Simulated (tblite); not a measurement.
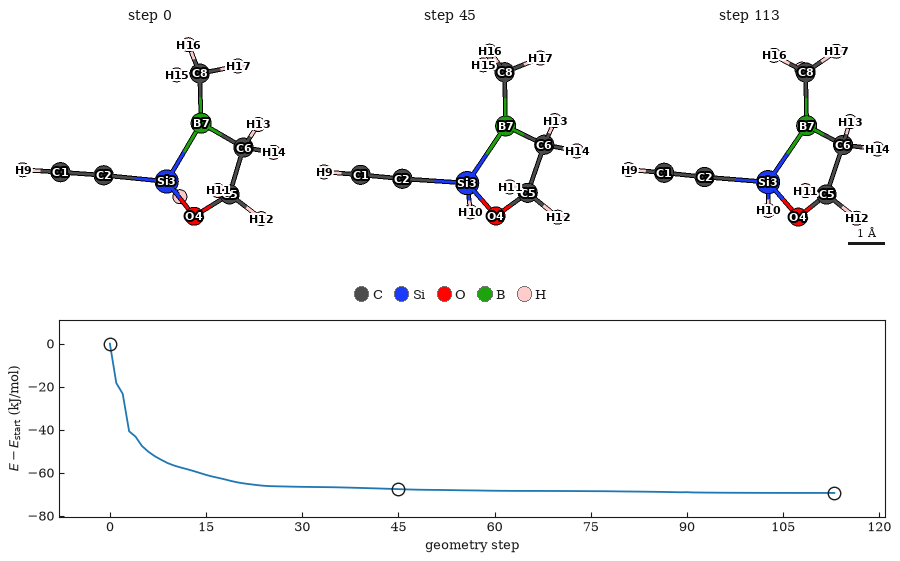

Frames of a relaxation of C5H9BOSi, marked on the history of the run. The picture is a ball-and-stick view, seen at a tilt.

Theory: tblite, GFN2-xTB geometry optimisation, gas phase. 

Describe the path.

Answer. The atom that moves furthest after the best rigid fit is H15 (0.76 Å). Largest moves by element: H 0.76 Å, O 0.36 Å, B 0.35 Å, C 0.32 Å, Si 0.24 Å. Among the contacts that change: C5–C6 1.456 → 1.541 Å, C2–Si3 1.790 → 1.868 Å, O4–C5 1.340 → 1.400 Å, C5–H11 1.132 → 1.098 Å. Bond angles that change, for instance: B7–Si3–H10 111.0° → 128.3°, B7–C8–H17 105.0° → 114.5°, O4–Si3–H10 110.1° → 101.9°. Among other motions, torsion angles change about Si3–O4 by about 30°. After 113 geometry steps the energy has fallen by 69.4 kJ/mol. From step 0 to 45: H10 moves most (0.50 Å), energy −67.6 kJ/mol. From step 45 to 113: H16 moves most (0.64 Å), energy −1.77 kJ/mol.

Timing: the GFN2-xTB geometry optimisation behind this (17 atoms in its input) took 0.69 s on one thread of Arm Neoverse V2, with a peak memory of 0.18 GiB. The host was shared with other jobs, which can slow a run.
